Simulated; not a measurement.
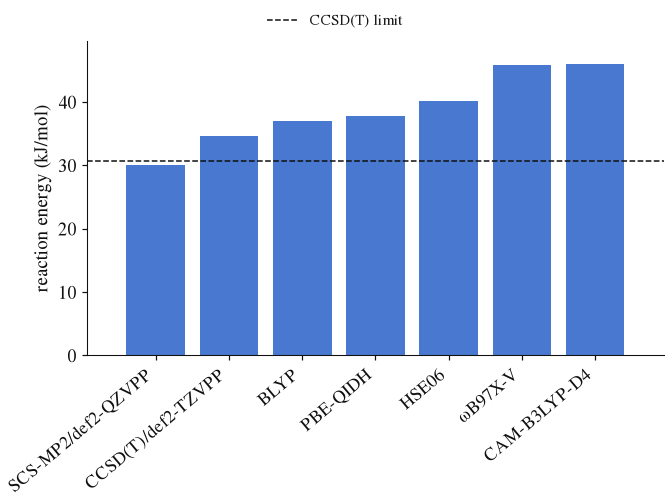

Electronic reaction energy of CH₃GaOS (C1[O][GaH][S]1) → CH₃GaOS ([OH][Ga]1[CH2][S]1) (SMILES in brackets) at several levels (functionals in def2-TZVPP unless a basis is named), isolated molecules at PBE0-D4 triple-zeta geometries, minima by their frequencies, no zero-point or thermal terms. The line is frozen-core CCSD(T) at the basis limit (MP2 extrapolated from triple and quadruple zeta, plus CCSD(T) less MP2 in a smaller set). PBE-QIDH holds a correlation term that converges slowly with the basis, so part of the distance to the limit is basis error. No dispersion term is added to BLYP, PBE-QIDH and HSE06. The distance of SCS-MP2/def2-QZVPP and CCSD(T)/def2-TZVPP to the limit includes basis error.

Q: Which level comes closest to the line (CCSD(T) limit), and which misses most?

A: Closest SCS-MP2/def2-QZVPP (30.0 kJ/mol), against 30.7 kJ/mol; farthest CAM-B3LYP-D4 (45.9 kJ/mol).

Q: Give the values.

A:
```tsv
level	kJ/mol	less CCSD(T) limit
SCS-MP2/def2-QZVPP	30.0	−0.7
CCSD(T)/def2-TZVPP	34.6	4.0
BLYP	36.9	6.3
PBE-QIDH	37.8	7.1
HSE06	40.1	9.4
ωB97X-V	45.9	15.2
CAM-B3LYP-D4	45.9	15.2
CCSD(T) limit	30.7	0.0
```

Known limits of this run: no scalar relativity up to krypton; outer-core shells are correlated without core-valence functions, which makes the correlated values less sure.
